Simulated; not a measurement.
# States across Rh/BeO/Rh

The density of states of Rh/BeO/Rh, layer by layer along the current (PBE). Dotted lines bound the barrier, the dashed one is the Fermi level; the scale's end colour stands for higher values too. The parts are Rh fcc (111), BeO wurtzite (0001) and Rh fcc (111). The stack stands between vacuum, so its outermost layers are free surfaces.

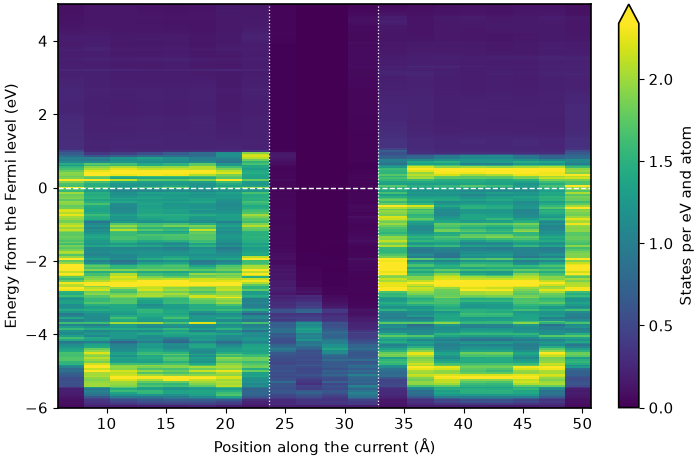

Within 0.15 eV of the Fermi level the layers inside both electrodes have about 1.3 states per eV and atom; the barrier's first layer has 0.041 (Be/O), its last one 0.029 (Be/O), and those between them 0.00083 to 0.0022. States of a metal reach a little way into an insulator beside it; here few of them are left in the middle.

Values given without a source come from calculations.

Run time: 2 min on 4 threads of Arm Neoverse V1, shared host (SCF, transmission and DOS, PBE, BeRh4O, 24 atoms, k-mesh 12×12×1, cutoff 420 eV).
